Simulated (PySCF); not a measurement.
# C₄H₄F₂Si: core binding energies at several levels of theory, part 2 of 4

PySCF 2.14.0. Atoms count from 0.

### 5 Core-electron binding energies: PBE0, X2C

Job settings and geometry (Å):

```
{"job": {"kind": "xps", "xc": "PBE0"}, "charge": 0, "multiplicity": 1}
F      2.509170    -0.643307    -0.351505
C      1.222693    -0.417944    -0.148073
C      0.322663    -1.300554     0.307905
Si    -1.294744    -0.363486     0.395617
C     -0.552738     1.222984    -0.261659
C      0.745160     0.954291    -0.460852
F      1.655794     1.797206    -0.914844
H      0.588777    -2.325240     0.568007
H     -2.370346    -0.927233    -0.471266
H     -1.810626    -0.231026     1.790189
H     -0.982902     2.203144    -0.467946
```

Level: delta-SCF UKS PBE0, pcX-2 on the ionised atom, pcseg-1 elsewhere, spin-free X2C.

What it wrote:

```text
ground state, core basis on atom 0 (F), 153 functions
  cycle   1  E = -644.14147525  |g| = 6.64e-01
  cycle   2  E = -644.02835871  |g| = 1.01e+00
  cycle   3  E = -644.22212988  |g| = 1.09e-01
  cycle   4  E = -644.22498091  |g| = 5.03e-02
  cycle   5  E = -644.22553076  |g| = 1.43e-02
  cycle   6  E = -644.22556812  |g| = 4.13e-03
  cycle   7  E = -644.22557218  |g| = 2.68e-04
  E(ground) = -644.22624413 Eh
hole in F 1s of atom 0
  cycle   1  E = -617.86353129  |g| = 2.60e+00
  cycle   2  E = -617.66517516  |g| = 2.17e+00
  cycle   3  E = -618.58433675  |g| = 6.13e-01
  cycle   4  E = -618.65795272  |g| = 4.79e-01
  cycle   5  E = -618.77424456  |g| = 3.94e-02
  cycle   6  E = -618.77464086  |g| = 2.71e-02
  cycle   7  E = -618.77497723  |g| = 5.91e-03
  cycle   8  E = -618.77499448  |g| = 2.14e-03
  cycle   9  E = -618.77499608  |g| = 8.46e-04
  cycle  10  E = -618.77499730  |g| = 3.23e-04
  E(ion) = -618.77551467 Eh   <S^2> = 0.7556   hole on atom = 1.000   binding energy = 692.550 eV
ground state, core basis on atom 1 (C), 153 functions
  cycle   1  E = -644.18146116  |g| = 1.02e-01
  cycle   2  E = -644.17997608  |g| = 1.27e-01
  cycle   3  E = -644.18255316  |g| = 1.58e-02
  cycle   4  E = -644.18258278  |g| = 8.16e-03
  cycle   5  E = -644.18260101  |g| = 7.37e-04
  cycle   6  E = -644.18260032  |g| = 1.99e-04
  E(ground) = -644.18298145 Eh
hole in C 1s of atom 1
  cycle   1  E = -632.84594301  |g| = 1.52e+00
  cycle   2  E = -631.75320066  |g| = 2.10e+00
  cycle   3  E = -633.33307235  |g| = 4.02e-01
  cycle   4  E = -633.37787183  |g| = 2.67e-01
  cycle   5  E = -633.41087143  |g| = 7.26e-02
  cycle   6  E = -633.41314754  |g| = 2.21e-02
  cycle   7  E = -633.41342770  |g| = 7.05e-03
  cycle   8  E = -633.41354882  |g| = 4.60e-03
  cycle   9  E = -633.41362065  |g| = 3.46e-03
  cycle  10  E = -633.41369630  |g| = 2.46e-03
  cycle  11  E = -633.41371545  |g| = 9.96e-04
  cycle  12  E = -633.41372031  |g| = 6.06e-04
  cycle  13  E = -633.41372092  |g| = 3.50e-04
  E(ion) = -633.41407472 Eh   <S^2> = 0.8146   hole on atom = 1.000   binding energy = 293.037 eV
ground state, core basis on atom 2 (C), 153 functions
  cycle   1  E = -644.17631028  |g| = 6.39e-02
  cycle   2  E = -644.17592475  |g| = 4.90e-02
  cycle   3  E = -644.17624187  |g| = 3.27e-02
  cycle   4  E = -644.17651227  |g| = 4.72e-03
  cycle   5  E = -644.17651764  |g| = 5.09e-04
  cycle   6  E = -644.17651616  |g| = 1.63e-04
  E(ground) = -644.17703088 Eh
hole in C 1s of atom 2
  cycle   1  E = -632.94497865  |g| = 1.52e+00
  cycle   2  E = -632.22030697  |g| = 1.83e+00
  cycle   3  E = -633.44730731  |g| = 4.04e-01
  cycle   4  E = -633.49403890  |g| = 2.61e-01
  cycle   5  E = -633.52583283  |g| = 7.46e-02
  cycle   6  E = -633.52826071  |g| = 2.05e-02
  cycle   7  E = -633.52847360  |g| = 6.16e-03
  cycle   8  E = -633.52850155  |g| = 3.51e-03
  cycle   9  E = -633.52851704  |g| = 1.42e-03
  cycle  10  E = -633.52852579  |g| = 9.23e-04
  cycle  11  E = -633.52852614  |g| = 4.31e-04
  E(ion) = -633.52894324 Eh   <S^2> = 0.7762   hole on atom = 1.000   binding energy = 289.749 eV
ground state, core basis on atom 3 (Si), 164 functions
  cycle   1  E = -644.24099022  |g| = 2.09e-01
  cycle   2  E = -644.24094049  |g| = 3.85e-02
  cycle   3  E = -644.24065701  |g| = 4.72e-02
  cycle   4  E = -644.24121010  |g| = 1.06e-02
  cycle   5  E = -644.24123568  |g| = 1.16e-03
  cycle   6  E = -644.24123642  |g| = 1.99e-04
  E(ground) = -644.24179473 Eh
hole in Si 1s of atom 3
  cycle   1  E = -575.37001744  |g| = 4.39e+00
  cycle   2  E = -575.73776517  |g| = 1.91e+00
  cycle   3  E = -576.18710883  |g| = 6.93e-01
  cycle   4  E = -576.37883735  |g| = 3.64e-01
  cycle   5  E = -576.44125972  |g| = 1.05e-01
  cycle   6  E = -576.44665407  |g| = 1.54e-02
  cycle   7  E = -576.44676371  |g| = 5.69e-03
  cycle   8  E = -576.44678013  |g| = 6.21e-04
  cycle   9  E = -576.44678120  |g| = 4.10e-04
  E(ion) = -576.44729200 Eh   <S^2> = 0.7519   hole on atom = 1.000   binding energy = 1844.782 eV
hole in Si 2p of atom 3
  cycle   1  E = -639.98039862  |g| = 1.23e+00
  cycle   2  E = -639.95856006  |g| = 9.83e-01
  cycle   3  E = -640.25558564  |g| = 3.13e-01
  cycle   4  E = -640.30110129  |g| = 1.17e-01
  cycle   5  E = -640.30711703  |g| = 3.70e-02
  cycle   6  E = -640.30779909  |g| = 8.21e-03
  cycle   7  E = -640.30782874  |g| = 1.66e-03
  cycle   8  E = -640.30782986  |g| = 1.03e-03
  cycle   9  E = -640.30783031  |g| = 2.51e-04
  E(ion) = -640.30836636 Eh   <S^2> = 0.7529   hole on atom = 1.002   binding energy = 107.034 eV
  2p3/2 = 106.816 eV   2p1/2 = 107.432 eV
```

Wall time 45 s (1 thread of Arm Neoverse V1, shared host); peak memory 0.61 GiB.

Binding energies by hole, beside the orbital energy of the ground state; the difference holds orbital relaxation and, for a density functional, its self-interaction error:

| hole | stands for | environment | ΔSCF (eV; 2p as the shell's mean) | −ε (eV) | ⟨S²⟩ |
| --- | --- | --- | --- | --- | --- |
| F1s on F0 | F0, F6 | vinylic fluorine | 692.55 | 675.6 | 0.756 |
| C1s on C1 | C1, C5 | fully substituted alkene carbon bonded to F | 293.04 | 281.5 | 0.815 |
| C1s on C2 | C2, C4 | alkene CH | 289.75 | 278.6 | 0.776 |
| Si1s on Si3 | Si3 | silicon bonded to 2 C, 2 H, in a 5-membered ring | 1844.78 | 1807.0 | 0.752 |
| Si2p on Si3 | Si3 | silicon bonded to 2 C, 2 H, in a 5-membered ring | 107.02 | 99.9 | 0.753 |

Each hole run stands for the others of its class of like atoms.

With the spin-orbit splitting: Si3 2p3/2 106.82, 2p1/2 107.43 eV. The table gives each 2p level as the mean over the whole 2p shell (two parts 2p3/2, one part 2p1/2), which differs a little from the single hole in the log.

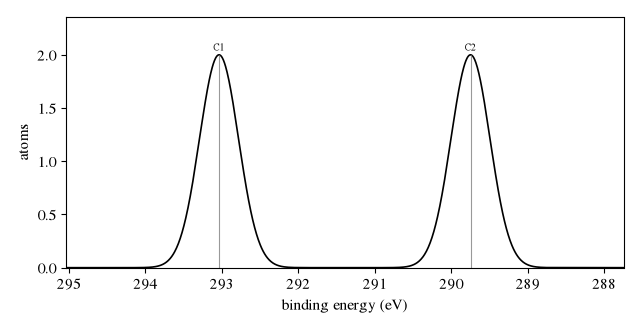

The C1s photoelectron lines, weighted by the number of atoms. Lines are broadened to a width of 0.60 eV (Gaussian).

### 6 Core-electron binding energies: PBE, X2C

Same as in step 5 but for these lines:

```diff
@@ -1,2 +1,2 @@
-{"job": {"kind": "xps", "xc": "PBE0"}, "charge": 0, "multiplicity": 1}
+{"job": {"kind": "xps", "xc": "PBE"}, "charge": 0, "multiplicity": 1}
 F      2.509170    -0.643307    -0.351505
```

Method: delta-SCF UKS PBE, pcX-2 on the ionised atom, pcseg-1 elsewhere, spin-free X2C.

What it wrote:

```text
ground state, core basis on atom 0 (F), 153 functions
  cycle   1  E = -644.09234251  |g| = 7.22e-01
  cycle   2  E = -643.76731727  |g| = 1.39e+00
  cycle   3  E = -644.17521155  |g| = 2.83e-01
  cycle   4  E = -644.19673983  |g| = 8.55e-02
  cycle   5  E = -644.19811437  |g| = 3.80e-02
  cycle   6  E = -644.19839009  |g| = 7.33e-03
  cycle   7  E = -644.19840585  |g| = 1.53e-03
  cycle   8  E = -644.19840631  |g| = 1.11e-03
  cycle   9  E = -644.19840723  |g| = 1.77e-04
  E(ground) = -644.19924150 Eh
hole in F 1s of atom 0
  cycle   1  E = -617.84284104  |g| = 2.62e+00
  cycle   2  E = -615.85523262  |g| = 2.88e+00
  cycle   3  E = -617.88443984  |g| = 1.22e+00
  cycle   4  E = -618.53030976  |g| = 6.75e-01
  cycle   5  E = -618.68871455  |g| = 3.62e-01
  cycle   6  E = -618.75511234  |g| = 9.49e-02
  cycle   7  E = -618.75748952  |g| = 5.40e-02
  cycle   8  E = -618.75882176  |g| = 1.30e-02
  cycle   9  E = -618.75889152  |g| = 7.62e-03
  cycle  10  E = -618.75891994  |g| = 6.85e-04
  cycle  11  E = -618.75892086  |g| = 1.73e-04
  E(ion) = -618.75953915 Eh   <S^2> = 0.7544   hole on atom = 1.000   binding energy = 692.250 eV
ground state, core basis on atom 1 (C), 153 functions
  cycle   1  E = -644.15412494  |g| = 1.13e-01
  cycle   2  E = -644.14991957  |g| = 1.79e-01
  cycle   3  E = -644.15515170  |g| = 3.26e-02
  cycle   4  E = -644.15510002  |g| = 3.11e-02
  cycle   5  E = -644.15537543  |g| = 3.35e-03
  cycle   6  E = -644.15537848  |g| = 4.04e-04
  E(ground) = -644.15582372 Eh
hole in C 1s of atom 1
  cycle   1  E = -632.84011896  |g| = 1.53e+00
  cycle   2  E = -628.34394973  |g| = 3.21e+00
  cycle   3  E = -632.72248911  |g| = 1.28e+00
  cycle   4  E = -633.24129088  |g| = 6.59e-01
  cycle   5  E = -633.29476504  |g| = 4.47e-01
  cycle   6  E = -633.37257743  |g| = 2.39e-01
  cycle   7  E = -633.40331375  |g| = 9.96e-02
  cycle   8  E = -633.40652089  |g| = 4.86e-02
  cycle   9  E = -633.40782526  |g| = 8.86e-03
  cycle  10  E = -633.40784844  |g| = 6.38e-03
  cycle  11  E = -633.40787085  |g| = 1.31e-03
  cycle  12  E = -633.40787256  |g| = 9.80e-04
  cycle  13  E = -633.40787571  |g| = 4.06e-04
  E(ion) = -633.40828076 Eh   <S^2> = 0.7779   hole on atom = 1.000   binding energy = 292.456 eV
ground state, core basis on atom 2 (C), 153 functions
  cycle   1  E = -644.14942540  |g| = 7.96e-02
  cycle   2  E = -644.14762936  |g| = 9.00e-02
  cycle   3  E = -644.14858442  |g| = 6.44e-02
  cycle   4  E = -644.14965662  |g| = 2.08e-02
  cycle   5  E = -644.14973963  |g| = 2.03e-03
  cycle   6  E = -644.14974059  |g| = 1.09e-03
  cycle   7  E = -644.14973980  |g| = 3.36e-04
  E(ground) = -644.15035556 Eh
hole in C 1s of atom 2
  cycle   1  E = -632.93447997  |g| = 1.53e+00
  cycle   2  E = -631.29839183  |g| = 2.32e+00
  cycle   3  E = -633.32281219  |g| = 6.05e-01
  cycle   4  E = -633.34365899  |g| = 5.46e-01
  cycle   5  E = -633.49714085  |g| = 2.02e-01
  cycle   6  E = -633.51616435  |g| = 7.78e-02
  cycle   7  E = -633.51830372  |g| = 2.66e-02
  cycle   8  E = -633.51860626  |g| = 7.67e-03
  cycle   9  E = -633.51864280  |g| = 9.37e-04
  cycle  10  E = -633.51864332  |g| = 6.21e-04
  cycle  11  E = -633.51864394  |g| = 3.23e-04
  E(ion) = -633.51911678 Eh   <S^2> = 0.7681   hole on atom = 1.000   binding energy = 289.291 eV
ground state, core basis on atom 3 (Si), 164 functions
  cycle   1  E = -644.21540880  |g| = 2.68e-01
  cycle   2  E = -644.21483866  |g| = 6.54e-02
  cycle   3  E = -644.21119779  |g| = 1.27e-01
  cycle   4  E = -644.21552398  |g| = 3.02e-02
  cycle   5  E = -644.21573988  |g| = 4.34e-03
  cycle   6  E = -644.21574688  |g| = 1.27e-03
  cycle   7  E = -644.21574759  |g| = 5.44e-04
  cycle   8  E = -644.21574586  |g| = 1.69e-04
  E(ground) = -644.21639184 Eh
hole in Si 1s of atom 3
  cycle   1  E = -575.38008397  |g| = 4.42e+00
  cycle   2  E = -574.92695932  |g| = 2.51e+00
  cycle   3  E = -575.16317455  |g| = 1.51e+00
  cycle   4  E = -576.18827266  |g| = 7.28e-01
  cycle   5  E = -576.39564202  |g| = 3.65e-01
  cycle   6  E = -576.46366984  |g| = 6.98e-02
  cycle   7  E = -576.46583894  |g| = 2.60e-02
  cycle   8  E = -576.46618093  |g| = 5.41e-03
  cycle   9  E = -576.46618604  |g| = 3.24e-03
  cycle  10  E = -576.46619151  |g| = 7.99e-04
  cycle  11  E = -576.46619002  |g| = 4.77e-04
  E(ion) = -576.46677987 Eh   <S^2> = 0.7514   hole on atom = 1.000   binding energy = 1843.561 eV
hole in Si 2p of atom 3
  cycle   1  E = -639.96640462  |g| = 1.23e+00
  cycle   2  E = -639.44797466  |g| = 1.44e+00
  cycle   3  E = -640.05886178  |g| = 6.64e-01
  cycle   4  E = -640.26399551  |g| = 2.53e-01
  cycle   5  E = -640.29017012  |g| = 1.16e-01
  cycle   6  E = -640.29651296  |g| = 3.52e-02
  cycle   7  E = -640.29705286  |g| = 9.36e-03
  cycle   8  E = -640.29708666  |g| = 2.50e-03
  cycle   9  E = -640.29709038  |g| = 5.99e-04
  cycle  10  E = -640.29709065  |g| = 5.42e-04
  cycle  11  E = -640.29709009  |g| = 4.32e-05
  E(ion) = -640.29771032 Eh   <S^2> = 0.7518   hole on atom = 1.002   binding energy = 106.633 eV
  2p3/2 = 106.410 eV   2p1/2 = 107.033 eV
```

Run time: 22 s. Hardware: 1 thread of Arm Neoverse V1, shared host; peak memory 0.58 GiB.

The holes in one table. −ε is the ground-state orbital energy:

| hole | stands for | environment | ΔSCF (eV; 2p as the shell's mean) | −ε (eV) | ⟨S²⟩ |
| --- | --- | --- | --- | --- | --- |
| F1s on F0 | F0, F6 | vinylic fluorine | 692.25 | 661.5 | 0.754 |
| C1s on C1 | C1, C5 | fully substituted alkene carbon bonded to F | 292.46 | 272.0 | 0.778 |
| C1s on C2 | C2, C4 | alkene CH | 289.29 | 269.3 | 0.768 |
| Si1s on Si3 | Si3 | silicon bonded to 2 C, 2 H, in a 5-membered ring | 1843.56 | 1783.8 | 0.751 |
| Si2p on Si3 | Si3 | silicon bonded to 2 C, 2 H, in a 5-membered ring | 106.62 | 94.4 | 0.752 |

Each hole run stands for the others of its class of like atoms.

With the spin-orbit splitting: Si3 2p3/2 106.41, 2p1/2 107.03 eV. The table gives each 2p level as the mean over the whole 2p shell (two parts 2p3/2, one part 2p1/2), which differs a little from the single hole in the log.

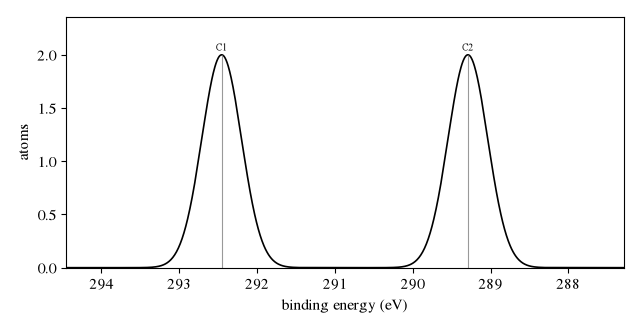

The C1s photoelectron lines, weighted by the number of atoms. Lines are broadened to a width of 0.60 eV (Gaussian).

### 7 Core-electron binding energies: HF, X2C

Same as in step 6 but for these lines:

```diff
@@ -1,2 +1,2 @@
-{"job": {"kind": "xps", "xc": "PBE"}, "charge": 0, "multiplicity": 1}
+{"job": {"kind": "xps", "xc": "HF"}, "charge": 0, "multiplicity": 1}
 F      2.509170    -0.643307    -0.351505
```

Level: delta-SCF UKS HF, pcX-2 on the ionised atom, pcseg-1 elsewhere, spin-free X2C.

What it wrote:

```text
ground state, core basis on atom 0 (F), 153 functions
  cycle   1  E = -642.13532732  |g| = 7.62e-01
  cycle   2  E = -642.24126535  |g| = 4.69e-01
  cycle   3  E = -642.28236318  |g| = 8.09e-02
  cycle   4  E = -642.28483515  |g| = 1.65e-02
  cycle   5  E = -642.28495839  |g| = 4.82e-03
  cycle   6  E = -642.28497262  |g| = 2.38e-03
  cycle   7  E = -642.28497513  |g| = 6.43e-04
  cycle   8  E = -642.28497533  |g| = 2.79e-04
  E(ground) = -642.28497533 Eh
hole in F 1s of atom 0
  cycle   1  E = -615.92930503  |g| = 2.56e+00
  cycle   2  E = -616.59156714  |g| = 1.18e+00
  cycle   3  E = -616.82696180  |g| = 9.71e-02
  cycle   4  E = -616.82998982  |g| = 3.64e-02
  cycle   5  E = -616.83060910  |g| = 1.25e-02
  cycle   6  E = -616.83077867  |g| = 5.02e-03
  cycle   7  E = -616.83080676  |g| = 2.12e-03
  cycle   8  E = -616.83081569  |g| = 1.47e-03
  cycle   9  E = -616.83082319  |g| = 1.46e-03
  cycle  10  E = -616.83082606  |g| = 1.48e-03
  cycle  11  E = -616.83080351  |g| = 1.25e-03
  cycle  12  E = -616.83077668  |g| = 8.19e-04
  cycle  13  E = -616.83077341  |g| = 6.99e-04
  cycle  14  E = -616.83077445  |g| = 6.17e-04
  cycle  15  E = -616.83077756  |g| = 4.64e-04
  E(ion) = -616.83077756 Eh   <S^2> = 0.7622   hole on atom = 1.000   binding energy = 692.644 eV
ground state, core basis on atom 1 (C), 153 functions
  cycle   1  E = -642.23914909  |g| = 6.51e-02
  cycle   2  E = -642.23961047  |g| = 3.89e-02
  cycle   3  E = -642.23984515  |g| = 3.92e-03
  cycle   4  E = -642.23985038  |g| = 9.93e-04
  cycle   5  E = -642.23985079  |g| = 4.64e-04
  E(ground) = -642.23985079 Eh
hole in C 1s of atom 1
  cycle   1  E = -630.87428180  |g| = 1.50e+00
  cycle   2  E = -631.12387703  |g| = 9.81e-01
  cycle   3  E = -631.43386751  |g| = 1.66e-01
  cycle   4  E = -631.44693199  |g| = 5.17e-02
  cycle   5  E = -631.44908761  |g| = 2.81e-02
  cycle   6  E = -631.45107029  |g| = 2.14e-02
  cycle   7  E = -631.45284537  |g| = 1.88e-02
  cycle   8  E = -631.45483003  |g| = 1.73e-02
  cycle   9  E = -631.45737626  |g| = 1.49e-02
  cycle  10  E = -631.45944724  |g| = 1.29e-02
  cycle  11  E = -631.46070903  |g| = 1.16e-02
  cycle  12  E = -631.46199539  |g| = 9.22e-03
  cycle  13  E = -631.46292866  |g| = 5.92e-03
  cycle  14  E = -631.46316521  |g| = 2.40e-03
  cycle  15  E = -631.46315252  |g| = 2.32e-03
  cycle  16  E = -631.46318811  |g| = 6.85e-04
  cycle  17  E = -631.46318879  |g| = 4.58e-04
  E(ion) = -631.46318879 Eh   <S^2> = 1.4226   hole on atom = 1.000   binding energy = 293.248 eV
ground state, core basis on atom 2 (C), 153 functions
  cycle   1  E = -642.23297514  |g| = 3.14e-02
  cycle   2  E = -642.23311150  |g| = 9.92e-03
  cycle   3  E = -642.23313225  |g| = 4.76e-03
  cycle   4  E = -642.23313778  |g| = 6.55e-04
  cycle   5  E = -642.23313799  |g| = 2.62e-04
  E(ground) = -642.23313799 Eh
hole in C 1s of atom 2
  cycle   1  E = -630.98906332  |g| = 1.50e+00
  cycle   2  E = -631.28905500  |g| = 9.03e-01
  cycle   3  E = -631.56535003  |g| = 1.29e-01
  cycle   4  E = -631.57376063  |g| = 3.75e-02
  cycle   5  E = -631.57497171  |g| = 2.10e-02
  cycle   6  E = -631.57600648  |g| = 1.27e-02
  cycle   7  E = -631.57648747  |g| = 8.82e-03
  cycle   8  E = -631.57684092  |g| = 7.02e-03
  cycle   9  E = -631.57719927  |g| = 5.72e-03
  cycle  10  E = -631.57739312  |g| = 5.37e-03
  cycle  11  E = -631.57758479  |g| = 5.22e-03
  cycle  12  E = -631.57784189  |g| = 5.06e-03
  cycle  13  E = -631.57853305  |g| = 3.91e-03
  cycle  14  E = -631.57878488  |g| = 3.66e-03
  cycle  15  E = -631.57875774  |g| = 2.68e-03
  cycle  16  E = -631.57888701  |g| = 6.23e-04
  cycle  17  E = -631.57889125  |g| = 3.49e-04
  E(ion) = -631.57889125 Eh   <S^2> = 1.0484   hole on atom = 1.000   binding energy = 289.917 eV
ground state, core basis on atom 3 (Si), 164 functions
  cycle   1  E = -642.29810507  |g| = 7.41e-02
  cycle   2  E = -642.29836175  |g| = 9.50e-03
  cycle   3  E = -642.29838104  |g| = 4.33e-03
  cycle   4  E = -642.29838597  |g| = 1.05e-03
  cycle   5  E = -642.29838646  |g| = 3.28e-04
  E(ground) = -642.29838646 Eh
hole in Si 1s of atom 3
  cycle   1  E = -573.33767071  |g| = 4.32e+00
  cycle   2  E = -574.27476442  |g| = 1.01e+00
  cycle   3  E = -574.38259144  |g| = 1.06e-01
  cycle   4  E = -574.38638639  |g| = 3.68e-02
  cycle   5  E = -574.38702282  |g| = 7.89e-03
  cycle   6  E = -574.38707668  |g| = 3.41e-03
  cycle   7  E = -574.38709536  |g| = 1.76e-03
  cycle   8  E = -574.38710419  |g| = 1.01e-03
  cycle   9  E = -574.38710771  |g| = 6.38e-04
  cycle  10  E = -574.38710946  |g| = 4.78e-04
  E(ion) = -574.38710946 Eh   <S^2> = 0.7549   hole on atom = 1.000   binding energy = 1847.960 eV
hole in Si 2p of atom 3
  cycle   1  E = -638.04922170  |g| = 1.21e+00
  cycle   2  E = -638.32930896  |g| = 4.17e-01
  cycle   3  E = -638.36703348  |g| = 5.04e-02
  cycle   4  E = -638.36813935  |g| = 2.39e-02
  cycle   5  E = -638.36845695  |g| = 6.50e-03
  cycle   6  E = -638.36851715  |g| = 3.46e-03
  cycle   7  E = -638.36854291  |g| = 1.68e-03
  cycle   8  E = -638.36855123  |g| = 9.12e-04
  cycle   9  E = -638.36855392  |g| = 6.12e-04
  cycle  10  E = -638.36855544  |g| = 4.93e-04
  E(ion) = -638.36855544 Eh   <S^2> = 0.7588   hole on atom = 1.002   binding energy = 106.936 eV
  2p3/2 = 106.729 eV   2p1/2 = 107.324 eV
```

Wall time 36 s (1 thread of Arm Neoverse V1, shared host); peak memory 0.61 GiB.

Binding energies by hole, beside the orbital energy of the ground state; the difference holds orbital relaxation and, for a density functional, its self-interaction error:

| hole | stands for | environment | ΔSCF (eV; 2p as the shell's mean) | −ε (eV) | ⟨S²⟩ |
| --- | --- | --- | --- | --- | --- |
| F1s on F0 | F0, F6 | vinylic fluorine | 692.64 | 717.2 | 0.762 |
| C1s on C1 | C1, C5 | fully substituted alkene carbon bonded to F | 293.25 (doubtful) | 309.3 | 1.423 |
| C1s on C2 | C2, C4 | alkene CH | 289.92 (doubtful) | 306.0 | 1.048 |
| Si1s on Si3 | Si3 | silicon bonded to 2 C, 2 H, in a 5-membered ring | 1847.96 | 1876.5 | 0.755 |
| Si2p on Si3 | Si3 | silicon bonded to 2 C, 2 H, in a 5-membered ring | 106.93 | 115.6 | 0.759 |

Each hole run stands for the others of its class of like atoms.

Doubtful: the ion did not converge, its hole moved, or its ⟨S²⟩ is well above 0.75.

With the spin-orbit splitting: Si3 2p3/2 106.73, 2p1/2 107.32 eV. The table gives each 2p level as the mean over the whole 2p shell (two parts 2p3/2, one part 2p1/2), which differs a little from the single hole in the log.

(Continued in part 3 of 4.)
